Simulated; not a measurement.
# Ti4H3: a trial structure relaxed, part 3 of 4

Aim: relax a trial structure of Ti4H3 and see where it ends, then test the end with a random kick.

DFT PBE, scalar-relativistic, plane waves, PAW. The steps go on from the part before.

### Step 9. Spin check on a coarse mesh (after the kick)

input.yaml reads:

```yaml
crystal:
  lattice:
    - [4.2861033845, 0.0, 0.0]
    - [0.0, 4.2861033845, 0.0]
    - [0.0, 0.0, 3.9703117414]
  atoms:
    - { symbol: Ti, position: [0.0, 0.5, 0.5], spin: 1.0 }
    - { symbol: Ti, position: [0.0, 0.0, 0.0], spin: 1.0 }
    - { symbol: Ti, position: [0.5, 0.0, 0.5], spin: 1.0 }
    - { symbol: Ti, position: [0.5, 0.5, 0.0], spin: 1.0 }
    - { symbol: H, position: [0.5, 0.0, 0.0] }
    - { symbol: H, position: [0.5, 0.5, 0.5] }
    - { symbol: H, position: [0.0, 0.5, 0.0] }
basis:
  ecutwfc: 420
kpoints:
  mp_grid: { grid: [4, 4, 4] }
hamiltonian:
  xc: pbe
scf:
  occupations: { method: gaussian, width: 0.1 }
  lower_state_search: "off"
output:
  forces: true
  stress: true
  eigenvalues: true
  populations: true
magnetization:
  spin_polarized: true
```

Launch:

```sh
$ dft run input.yaml --threads 4 --pin off --max-ram 8192MiB --backend cpu --events-out ev --progress --plain --runs-dir out
```

Output, cut to the lines that bear on the results:

```text
[...]
SCF converged after 26 iterations
Magnetization: -0.0003 μB (25.4998 up, 25.5002 down)
Absolute magnetization: 0.0003 μB (∫|ρ↑−ρ↓|, with the PAW one-centre terms)
Spin contamination: 0.0000 ħ² per cell (⟨S²⟩ above its minimum at these occupations)
[...]
Free energy (F): -10048.092615 eV
[...]
E sigma→0 (E₀):  -10048.069190 eV
Entropy (-TS):   -0.046851 eV (-6.693 meV/atom)
Fermi energy:    13.377410 eV
[...]
        0.000000       0.000000       0.491284
  P = ⅓ Tr σ = 0.3230 GPa (3.230 kbar)
--- Band table (eV; the first three rows and the last of 36) ---
[...]
--- Löwdin populations: 7 sites ---
  site symbol       q [e]    m [muB]
     0     Ti     11.7392    -0.0001
     1     Ti     11.7091    -0.0001
     2     Ti     11.7392    -0.0001
     3     Ti     11.7000     0.0000
     4      H      1.2036     0.0000
     5      H      1.2060     0.0000
     6      H      1.2036     0.0000
  spilling = 0.009789 (of n_electrons = 51.000000)
```

It took 3.8 s on 4 threads of Arm Neoverse V2, shared host; peak memory 0.4 GiB.

By site:

| atom | Löwdin electrons |
| --- | --- |
| Ti1 | 11.74 |
| Ti2 | 11.71 |
| Ti3 | 11.74 |
| Ti4 | 11.70 |
| H5 | 1.20 |
| H6 | 1.21 |
| H7 | 1.20 |

The Löwdin counts miss 0.50 of the 51 electrons, which the atomic orbitals do not span, so they are no charges.

The same cell is solved with trial moments on Ti. The largest site moment that stays is 0.00 μB and the cell's total 0.00 μB. The workflow keeps spin only above 0.25 μB on a site, so the next run goes without spin.

### Step 10. Relaxation on the finer mesh (after the kick)

input.yaml reads:

```yaml
crystal:
  lattice:
    - [4.2861033845, 0.0, 0.0]
    - [0.0, 4.2861033845, 0.0]
    - [0.0, 0.0, 3.9703117414]
  atoms:
    - { symbol: Ti, position: [0.0, 0.5, 0.5] }
    - { symbol: Ti, position: [0.0, 0.0, 0.0] }
    - { symbol: Ti, position: [0.5, 0.0, 0.5] }
    - { symbol: Ti, position: [0.5, 0.5, 0.0] }
    - { symbol: H, position: [0.5, 0.0, 0.0] }
    - { symbol: H, position: [0.5, 0.5, 0.5] }
    - { symbol: H, position: [0.0, 0.5, 0.0] }
basis:
  ecutwfc: 420
kpoints:
  mp_grid: { grid: [10, 10, 10] }
hamiltonian:
  xc: pbe
scf:
  occupations: { method: gaussian, width: 0.1 }
output:
  forces: true
  stress: true
  eigenvalues: true
relax:
  adjacent_minimum: "off"
  f_tol: 0.01
  max_steps: 80
  cell: { stress_tol: 0.05 }
```

Launch:

```sh
$ dft run input.yaml --threads 4 --pin off --max-ram 8192MiB --backend cpu --events-out ev --progress --plain --runs-dir out
```

Output:

```text
Warning: RAYON_NUM_THREADS=4 ignored (pool sized by the plan → 4); use --threads N
Engine: dft, aarch64-unknown-linux-gnu
Pseudopotentials: kind: paw
Pseudopotential: Ti, paw, valence charge 12, recommended cutoff 420 eV (normal), Ti.paw
Pseudopotential: H, paw, valence charge 1, recommended cutoff 420 eV (normal), H.paw
Functional definition: PBE
  parameter kappa = 0.804
  parameter beta = 0.06672455060314922
  exchange = pbe_x(kappa = kappa, mu = beta*pi^2/3)
  correlation = pbe_c(beta = beta)
Crystal: 7 atoms, lattice volume = 72.937 Å³
Basis set: ecut = 420 eV, 1429 PW (Γ), exchange–correlation on 60×60×54 points (8 copies of the dense FFT grid, shifted against one another)
Bands: 33, of which v1, the nominal top of the filled ones, is band 26 counted from 1 (25 counted from 0)
Symmetry: 16 space group operations
Space group: P4/mmm (ITA 123), of the structure as read, at distance tolerance 4.2e-5 Å
k-points: 126 of 1000
Non-local potential: Ti, projectors of the file, l = 0: 3, l = 1: 2, l = 2: 3, l = 3: 1
Non-local potential: H, projectors of the file, l = 0: 2, l = 1: 1
PAW form: soft (Blöchl's): semilocal exchange-correlation on the pseudo side does not see the compensation charge
PAW one-centre angular grid: Ti, 590 points (default); XC on 64 Gauss nodes
PAW one-centre angular grid: H, 110 points (default); XC on 64 Gauss nodes
Initial density: superposition of atomic densities (neutral atoms: chi_scale 0, normalization atom), corrected by the library's trained network
Initial wavefunctions: pseudopotential atomic-orbital guess
Functional: x = pbe(κ = 0.804, μ = 0.2195149727645171), c = pbe(β = 0.06672455060314922)
SCF iter   1: F=—  HF=-10048.122073 eV  |F-HF|=—  |Δ(HF+E_count)|=         —  Δρ=8.73e-3  dr2=9.96e-2  ethr=1.77e-3  ⟨swp⟩=4.0  Hψ=15573  notcnv=0
preconditioner: auto → Kerker (q_TF=auto, 2.570 Å⁻¹)  [metal: Δε(μ)=0.002 eV  Ē_g=4.113 eV  σ=0.100 eV  W_gap=0.01  n_scr=18 (ndim 8)  ℏωp=19.0 eV  f_vac=0.000  D(μ)=8.26/eV (n_scr^D=104)]
SCF iter   2: F=—  HF=-10048.117594 eV  |F-HF|=—  |Δ(HF+E_count)|=   4.48e-3  Δρ=4.10e-3  dr2=1.86e-2  ethr=1.95e-4  ⟨swp⟩=1.0  Hψ=5166  notcnv=0  defer=1
SCF iter   3: F=—  HF=-10048.117051 eV  |F-HF|=—  |Δ(HF+E_count)|=   5.43e-4  Δρ=8.40e-4  dr2=3.40e-4  ethr=3.65e-5  ⟨swp⟩=1.9  Hψ=4304  notcnv=0  defer=1
SCF iter   4: F=—  HF=-10048.117064 eV  |F-HF|=—  |Δ(HF+E_count)|=   1.25e-5  Δρ=1.43e-4  dr2=1.15e-5  ethr=6.66e-7  ⟨swp⟩=2.0  Hψ=4378  notcnv=0  defer=1
SCF iter   5: F=—  HF=-10048.116907 eV  |F-HF|=—  |Δ(HF+E_count)|=   1.57e-4  Δρ=3.47e-5  dr2=7.10e-7  ethr=2.26e-8  ⟨swp⟩=2.5  Hψ=6421  notcnv=0  defer=1
SCF iter   6: F=-10048.116907 eV  HF=-10048.116907 eV  |F-HF|=2.41e-8  |Δ(HF+E_count)|=   4.50e-8  Δρ=8.59e-6  dr2=3.77e-8  ethr=1.96e-10  ⟨swp⟩=8.3  Hψ=16093  notcnv=0
SCF 1 converged in 6 iterations: F = -10048.116907 eV  dr2 = 3.77e-8
relax step   1: F+E_penalty+E_count = -10048.11690729 eV  Δ(F+E_penalty+E_count) = +0.000e0 eV  max|allowed force component| = 2.755e-29 eV/Å  Δτ_max = 0.0000 Å  P = -0.114 GPa  Ω = 72.937 Å³  (6 SCF iters, dr2 threshold 1.00e-7 eV, accepted)
Crystal: 7 atoms, lattice volume = 72.730 Å³
Basis set: ecut = 420 eV, 1405 PW (Γ), exchange–correlation on 60×60×54 points (8 copies of the dense FFT grid, shifted against one another)
Initial density: handed on by an earlier stage of this run
Initial wavefunctions: those handed on with the density
iter 1 solved again at ethr=2.41e-7 eV; its pass at ethr=3.10e-3 eV (dr2=1.23e-4 eV) is discarded
SCF iter   1: F=—  HF=-10048.117713 eV  |F-HF|=—  |Δ(HF+E_count)|=         —  Δρ=4.27e-4  dr2=1.22e-4  ethr=2.41e-7  ⟨swp⟩=2.2  Hψ=21525  notcnv=0
preconditioner: auto → Kerker (q_TF=auto, 2.572 Å⁻¹)  [metal: Δε(μ)=0.001 eV  Ē_g=4.119 eV  σ=0.100 eV  W_gap=0.01  n_scr=18 (ndim 8)  ℏωp=19.0 eV  f_vac=0.000  D(μ)=8.33/eV (n_scr^D=104)]
SCF iter   2: F=—  HF=-10048.117530 eV  |F-HF|=—  |Δ(HF+E_count)|=   1.82e-4  Δρ=2.19e-4  dr2=2.58e-5  ethr=2.39e-7  ⟨swp⟩=1.6  Hψ=4331  notcnv=0
SCF iter   3: F=—  HF=-10048.117533 eV  |F-HF|=—  |Δ(HF+E_count)|=   2.67e-6  Δρ=4.45e-5  dr2=9.07e-7  ethr=5.05e-8  ⟨swp⟩=1.9  Hψ=4582  notcnv=0
iter 4 did not close the SCF: its close was put off for the readings that it lacked (scf_convergence_deferred on its scf_iter line)
SCF iter   4: F=-10048.117533 eV  HF=-10048.117533 eV  |F-HF|=1.37e-8  |Δ(HF+E_count)|=   1.74e-7  Δρ=1.07e-5  dr2=6.44e-8  ethr=1.78e-9  ⟨swp⟩=2.1  Hψ=5181  notcnv=0
iter 5 did not close the SCF: its close was put off for the readings that it lacked (scf_convergence_deferred on its scf_iter line)
SCF iter   5: F=-10048.117533 eV  HF=-10048.117533 eV  |F-HF|=3.09e-10  |Δ(HF+E_count)|=   1.98e-9  Δρ=2.28e-6  dr2=2.31e-9  ethr=1.26e-10  ⟨swp⟩=2.9  Hψ=7480  notcnv=0
SCF iter   6: F=-10048.117533 eV  HF=-10048.117533 eV  |F-HF|=2.24e-10  |Δ(HF+E_count)|=  4.86e-10  Δρ=5.95e-7  dr2=2.89e-10  ethr=4.54e-12  ⟨swp⟩=1.1  Hψ=10349  notcnv=0
SCF 2 converged in 6 iterations: F = -10048.117533 eV  dr2 = 2.89e-10
relax step   2: F+E_penalty+E_count = -10048.11753328 eV  Δ(F+E_penalty+E_count) = -6.260e-4 eV  max|allowed force component| = 8.463e-29 eV/Å  Δτ_max = 0.0000 Å  P = +0.253 GPa  Ω = 72.730 Å³  energy of the carried Pulay correction = +1.293e-4 eV  (6 SCF iters, dr2 threshold 2.20e-7 eV, accepted)
Crystal: 7 atoms, lattice volume = 72.785 Å³
iter 1 solved again at ethr=5.83e-7 eV; its pass at ethr=3.10e-3 eV (dr2=2.97e-4 eV) is discarded
SCF iter   1: F=—  HF=-10048.118300 eV  |F-HF|=—  |Δ(HF+E_count)|=         —  Δρ=5.90e-4  dr2=2.82e-4  ethr=5.83e-7  ⟨swp⟩=2.1  Hψ=21051  notcnv=0
preconditioner: auto → Kerker (q_TF=auto, 2.571 Å⁻¹)  [metal: Δε(μ)=0.000 eV  Ē_g=4.117 eV  σ=0.100 eV  W_gap=0.00  n_scr=18 (ndim 8)  ℏωp=19.0 eV  f_vac=0.000  D(μ)=8.40/eV (n_scr^D=120)]
SCF iter   2: F=—  HF=-10048.118094 eV  |F-HF|=—  |Δ(HF+E_count)|=   2.06e-4  Δρ=3.01e-4  dr2=6.38e-5  ethr=5.53e-7  ⟨swp⟩=1.2  Hψ=4181  notcnv=0
SCF iter   3: F=—  HF=-10048.118091 eV  |F-HF|=—  |Δ(HF+E_count)|=   3.17e-6  Δρ=5.15e-5  dr2=1.85e-6  ethr=1.25e-7  ⟨swp⟩=2.0  Hψ=5045  notcnv=0
iter 4 did not close the SCF: its close was put off for the readings that it lacked (scf_convergence_deferred on its scf_iter line)
SCF iter   4: F=-10048.118091 eV  HF=-10048.118091 eV  |F-HF|=7.71e-8  |Δ(HF+E_count)|=   1.11e-7  Δρ=1.54e-5  dr2=1.32e-7  ethr=3.63e-9  ⟨swp⟩=2.0  Hψ=5320  notcnv=0
iter 5 did not close the SCF: its close was put off for the readings that it lacked (scf_convergence_deferred on its scf_iter line)
SCF iter   5: F=-10048.118091 eV  HF=-10048.118091 eV  |F-HF|=2.26e-9  |Δ(HF+E_count)|=   1.13e-8  Δρ=3.70e-6  dr2=5.87e-9  ethr=2.59e-10  ⟨swp⟩=2.1  Hψ=6748  notcnv=0
SCF iter   6: F=-10048.118091 eV  HF=-10048.118091 eV  |F-HF|=3.80e-10  |Δ(HF+E_count)|=  4.24e-10  Δρ=7.75e-7  dr2=5.14e-10  ethr=1.15e-11  ⟨swp⟩=1.1  Hψ=12466  notcnv=0
the search or the solves at the SCF's close seem to have found levels that the self-consistency loop had missed (the run counts 1). By its estimate they hold under 1e-12 electrons; where the run keeps them, the occupations were computed again with them
SCF 3 converged in 6 iterations: F = -10048.118091 eV  dr2 = 5.14e-10
relax step   3: F+E_penalty+E_count = -10048.11809057 eV  Δ(F+E_penalty+E_count) = -5.573e-4 eV  max|allowed force component| = 1.516e-29 eV/Å  Δτ_max = 0.0000 Å  P = +0.149 GPa  Ω = 72.785 Å³  energy of the carried Pulay correction = +9.915e-5 eV  (6 SCF iters, dr2 threshold 6.53e-7 eV, accepted)
[... 13 lines left out ...]
relax step   4: F+E_penalty+E_count = -10048.11844817 eV  Δ(F+E_penalty+E_count) = -3.576e-4 eV  max|allowed force component| = 6.829e-29 eV/Å  Δτ_max = 0.0000 Å  P = +0.009 GPa  Ω = 72.861 Å³  energy of the carried Pulay correction = +5.759e-5 eV  (6 SCF iters, dr2 threshold 2.20e-7 eV, accepted)
[... 11 lines left out ...]
relax step   5: F+E_penalty+E_count = -10048.11860489 eV  Δ(F+E_penalty+E_count) = -1.567e-4 eV  max|allowed force component| = 1.032e-28 eV/Å  Δτ_max = 0.0000 Å  P = -0.004 GPa  Ω = 72.866 Å³  energy of the carried Pulay correction = +5.878e-5 eV  (6 SCF iters, dr2 threshold 1.58e-8 eV, accepted)
[... 11 lines left out ...]
relax step   6: F+E_penalty+E_count = -10048.11864004 eV  Δ(F+E_penalty+E_count) = -3.516e-5 eV  max|allowed force component| = 1.809e-29 eV/Å  Δτ_max = 0.0000 Å  P = +0.000 GPa  Ω = 72.862 Å³  energy of the carried Pulay correction = +6.432e-5 eV  (7 SCF iters, accepted)
Basis set: ecut = 420 eV, 1421 PW (Γ), exchange–correlation on 60×60×60 points (8 copies of the dense FFT grid, shifted against one another)
Initial wavefunctions: pseudopotential atomic-orbital guess (no wavefunctions were taken with the density)
iter 1 solved again at ethr=9.20e-9 eV; its pass at ethr=3.10e-3 eV (dr2=4.69e-6 eV) is discarded
SCF iter   1: F=—  HF=-10048.118922 eV  |F-HF|=—  |Δ(HF+E_count)|=         —  Δρ=1.73e-4  dr2=6.11e-7  ethr=9.20e-9  ⟨swp⟩=3.2  Hψ=25744  notcnv=0
preconditioner: auto → Kerker (q_TF=auto, 2.571 Å⁻¹)  [metal: Δε(μ)=0.004 eV  Ē_g=4.108 eV  σ=0.100 eV  W_gap=0.02  n_scr=18 (ndim 8)  ℏωp=19.0 eV  f_vac=0.000  D(μ)=8.32/eV (n_scr^D=120)]
SCF iter   2: F=—  HF=-10048.118605 eV  |F-HF|=—  |Δ(HF+E_count)|=   3.17e-4  Δρ=8.80e-5  dr2=1.60e-7  ethr=1.20e-9  ⟨swp⟩=2.0  Hψ=7412  notcnv=0
SCF iter   3: F=—  HF=-10048.118618 eV  |F-HF|=—  |Δ(HF+E_count)|=   1.31e-5  Δρ=3.15e-6  dr2=1.20e-9  ethr=3.14e-10  ⟨swp⟩=2.0  Hψ=4536  notcnv=0
SCF iter   4: F=—  HF=-10048.118618 eV  |F-HF|=—  |Δ(HF+E_count)|=   8.34e-9  Δρ=1.01e-6  dr2=1.90e-10  ethr=2.35e-12  ⟨swp⟩=2.6  Hψ=6433  notcnv=0
iter 5 did not close the SCF: its close was put off for the readings that it lacked (scf_convergence_deferred on its scf_iter line)
SCF iter   5: F=-10048.118618 eV  HF=-10048.118618 eV  |F-HF|=5.46e-12  |Δ(HF+E_count)|=  6.09e-10  Δρ=1.63e-7  dr2=9.88e-12  ethr=1.00e-12  ⟨swp⟩=2.0  Hψ=4536  notcnv=0
SCF iter   6: F=-10048.118618 eV  HF=-10048.118618 eV  |F-HF|=1.82e-12  |Δ(HF+E_count)|=  1.27e-11  Δρ=3.30e-8  dr2=4.90e-13  ethr=1.00e-12  ⟨swp⟩=2.0  Hψ=11925  notcnv=0
SCF 7 converged in 6 iterations: F = -10048.118618 eV  dr2 = 4.90e-13
relax step   7: F+E_penalty+E_count = -10048.11861809 eV  Δ(F+E_penalty+E_count) = +2.196e-5 eV  max|allowed force component| = 2.071e-29 eV/Å  Δτ_max = 0.0000 Å  P = +0.001 GPa  Ω = 72.862 Å³  stress off target by 3.18e-3 GPa  SCF on the basis re-selected at this cell (its energy is not comparable with the rows above)  (6 SCF iters)
basis re-selected at this cell: Δ(F+E_penalty+E_count) = +2.196e-5 eV, ΔP = +0.001 GPa vs the last step (what re-selecting the basis moved, of the pressure what is left beyond the Pulay correction that the steps carried, after the strain that the cell walked since its last selection, with what the two solves' SCF thresholds leave and, on support functions, any second-order correction that the steps lacked; it is no measure of the basis error at this ecutwfc). The dense FFT grid was sized anew with the basis: this SCF ran on 30×30×30 points, the steps before it on 30×30×27, so part of this shift can come from that change (see relax.cell in the input reference). This SCF's stress stands 3.18e-3 GPa from its target on what of the cell is left free (relax.cell.stress_tol is 5.00e-2 GPa) and its largest allowed force component is 2.07e-29 eV/Å (relax.f_tol is 1.00e-2 eV/Å): within both
SCF converged after 6 iterations
Free energy (F): -10048.118618 eV
Harris-Foulkes:  -10048.118618 eV  (|F-HF|=1.82e-12)
Internal energy: -10048.076997 eV  (E = F + TS)
E sigma→0 (E₀):  -10048.097808 eV
Entropy (-TS):   -0.041621 eV (-5.946 meV/atom)
Fermi energy:    13.432929 eV
--- Per-component energies (eV) ---
  E_band       = -612.758427
  E_kinetic    = 1136.186236
  E_local      = -3229.506570  (includes V_loc(G=0)·N_el)
  E_nonlocal   = 37.040722
  E_hartree    = 1328.460751
  E_xc         = -419.839969
  E_vxc        = -526.829071  (∫ρ·V_xc dr)
  E_paw        = -4192.736734  (= ΣΔE_a)
  E_vpaw       = -686.568143  (= ΣTr[D̂ρ^β])
  E_aug_tail   = -0.003106  (compensation charges beyond the density's cutoff)
  E_ewald      = -4707.678327
  E_smearing   = -0.041621  (= −TS)
  E_closure    = 0.000000  (closes the sum)
  Σ components = -10048.118618   (vs F -10048.118618, Δ=0.00e0)
--- Forces (eV/Å), atoms counted from 1 ---
  atom   1  Ti     0.00000000     0.00000000     0.00000000
  atom   2  Ti    -0.00000000    -0.00000000     0.00000000
  atom   3  Ti    -0.00000000     0.00000000     0.00000000
  atom   4  Ti     0.00000000     0.00000000     0.00000000
  atom   5  H     -0.00000000     0.00000000     0.00000000
  atom   6  H      0.00000000     0.00000000     0.00000000
  atom   7  H      0.00000000    -0.00000000     0.00000000
  max |Σ_I F_I| component: 3.51e-29 eV/Å
--- Stress (GPa, compression-positive) ---
       -0.000173       0.000000       0.000000
        0.000000      -0.000173       0.000000
        0.000000       0.000000       0.003182
  P = ⅓ Tr σ = 0.0009 GPa (0.009 kbar)
--- Band table (eV; the first three rows and the last of 126) ---
  k-point 0: bands = ["-43.2869", "-43.1629", "-43.1404", "-43.1320", "-19.7980", "-19.7823", "-19.7823", "-19.4775", "-19.4771", "-19.4771", "-19.4367", "-19.3773", "-19.3773", "-19.2260", "-19.2115", "-19.2115", "4.2334", "6.5008", "6.5369", "10.5018", "11.5651", "11.6627", "11.6627", "14.0242", "14.0242", "14.3955", "14.9919", "14.9919", "15.4612", "15.8023", "15.8277", "16.6099", "16.7216"]
  k-point 1: bands = ["-43.2832", "-43.1628", "-43.1403", "-43.1356", "-19.7867", "-19.7732", "-19.7732", "-19.4796", "-19.4733", "-19.4733", "-19.4388", "-19.3849", "-19.3849", "-19.2414", "-19.2172", "-19.2172", "4.3322", "6.5723", "6.5766", "10.5625", "11.6196", "11.7012", "11.7012", "14.0649", "14.0649", "14.3048", "14.7313", "14.7313", "15.4887", "15.5179", "15.7330", "16.5050", "16.6298"]
  k-point 2: bands = ["-43.2725", "-43.1628", "-43.1461", "-43.1402", "-19.7535", "-19.7466", "-19.7466", "-19.4853", "-19.4673", "-19.4673", "-19.4451", "-19.4024", "-19.4024", "-19.2846", "-19.2335", "-19.2335", "4.6161", "6.6484", "6.7853", "10.7252", "11.7804", "11.8177", "11.8177", "14.0508", "14.1648", "14.1648", "14.2226", "14.2226", "14.8795", "15.4931", "15.5685", "16.1606", "16.3540"]
  k-point 125: bands = ["-43.1937", "-43.1881", "-43.1678", "-43.1678", "-19.8803", "-19.8803", "-19.8764", "-19.7342", "-19.3472", "-19.3472", "-19.3334", "-19.3060", "-19.3045", "-19.3045", "-19.2384", "-19.2150", "8.2732", "8.2736", "8.2736", "10.2764", "10.4788", "10.5118", "10.5118", "13.4988", "13.5405", "13.7256", "13.7256", "13.8757", "13.9502", "14.0419", "14.0419", "14.2849", "16.5695"]
--- Relaxed structure (6 steps of the walk, 6 accepted, 1 SCFs on fresh bases) ---
  F+E_penalty+E_count = -10048.11861809 eV   max|allowed force component| = 2.071e-29 eV/Å   (the final SCF, on the basis selected at the relaxed cell)
  cell:  # Å, volume = 72.8620 Å³
    - [4.242959931149827, 2.469618349920798e-34, 0.0]
    - [2.469618349920798e-34, 4.242959931149827, 0.0]
    - [0.0, 0.0, 4.047277367207258]
  atoms:
    - { symbol: Ti, position: [-5.891997842666613e-35, 0.5, 0.5] }
    - { symbol: Ti, position: [6.464965033911625e-35, 1.2781795718970022e-35, 0.0] }
    - { symbol: Ti, position: [0.5, -1.775879101654177e-35, 0.5] }
    - { symbol: Ti, position: [0.5, 0.5, 0.0] }
    - { symbol: H, position: [0.5, -1.6111748480145228e-36, 0.0] }
    - { symbol: H, position: [0.5, 0.5, 0.5] }
    - { symbol: H, position: [1.1990570062661055e-35, 0.5, 0.0] }
```

Wall time 26 s (4 threads of Arm Neoverse V2, shared host); peak memory 0.54 GiB.

The steps of the relaxation:

| step | E - E(step 1) (eV/cell) | largest force component (eV/Å) | pressure (GPa) | volume (Å³) |
| --- | --- | --- | --- | --- |
| 1 | 0.0000 | 0.0000 | -0.11 | 72.94 |
| 2 | -0.0006 | 0.0000 | 0.25 | 72.73 |
| 3 | -0.0012 | 0.0000 | 0.15 | 72.79 |
| 4 | -0.0015 | 0.0000 | 0.01 | 72.86 |
| 5 | -0.0017 | 0.0000 | 0.00 | 72.87 |
| 6 | -0.0017 | 0.0000 | 0.00 | 72.86 |
| 7 | -0.0017 | 0.0000 | 0.00 | 72.86 |

Step 1 is the start. Step 7 repeats the geometry before it on a plane-wave basis chosen anew for that cell, so its energy need not be comparable with the rows above.

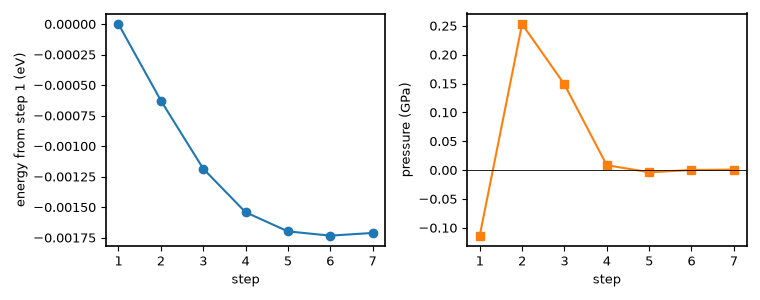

Energy and pressure along the relaxation.

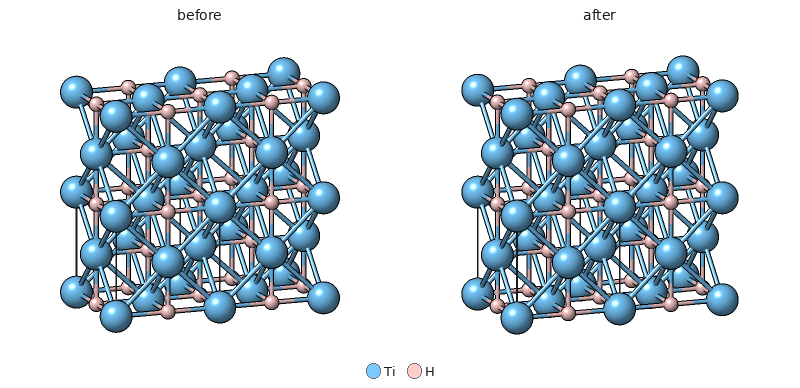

The structure before (left) and after (right) the relaxation, drawn at the same scale. The change is too small to see at this scale.

|  | before | after | change |
| --- | --- | --- | --- |
| a (Å) | 4.286 | 4.243 | -1.0 % |
| b (Å) | 4.286 | 4.243 | -1.0 % |
| c (Å) | 3.970 | 4.047 | +1.9 % |
| volume (Å³/atom) | 10.42 | 10.41 | -0.1 % |
| shortest distance (Å) | 1.985 | 2.024 | +1.9 % |
| space group (0.01 Å) | P4/mmm | P4/mmm | same |

Forces and stress were held to the start's 16 operations: a distortion of lower symmetry was not tested.

(Part 3 of 4 ends here.)
